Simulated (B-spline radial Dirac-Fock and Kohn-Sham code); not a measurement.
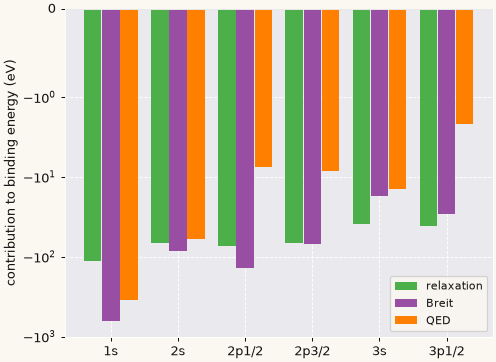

Bars give the relaxation, Breit and QED contributions (eV) to the binding energies of the deepest subshells, counted from the Koopmans value, on an axis that is logarithmic beyond ±1 eV. Species: the ion Fm³⁺ in the configuration [Rn] 5f9 7s2, which is not the ground configuration. Method: Dirac–Fock ΔSCF (average of configuration, Fermi nucleus, Breit and QED terms, no correlation) (computed with a radial B-spline solver). Open shells are averaged over j.

For which subshell is the relaxation energy largest in size?

Answer. 1s, −113 eV.

Which correction is largest for 1s?

Answer. Breit, −645 eV.

How does the QED term of 2p1/2 compare with that of 1s?

Answer. −7.4 eV against −346 eV; the QED terms are weighted to the region near the nucleus, where s electrons have the most density.
